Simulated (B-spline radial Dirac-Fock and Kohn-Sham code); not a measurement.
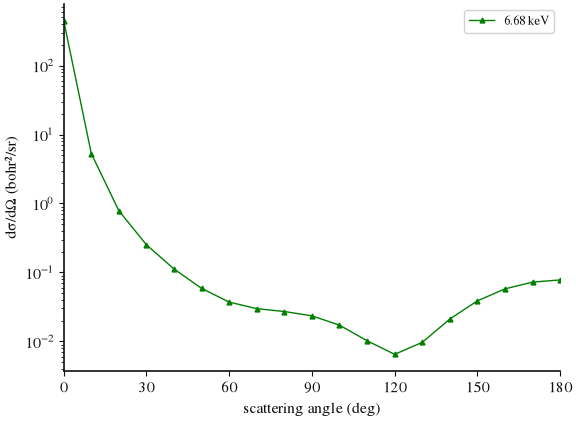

Differential cross section for elastic electron scattering against angle at 6.68 keV, computed at the marked angles. It refers to neutral mendelevium. Level of theory: Dirac partial waves in the static Dirac–Fock field with Furness–McCarthy exchange, no polarisation or absorption; calculated with a radial B-spline solver.

What can be read from it?

At 6.68 keV the cross section is 446 bohr²/sr at 0°, 0.023 at 90° and 0.078 at 180°, with a minimum near 120°; the integral is 4.78 bohr².
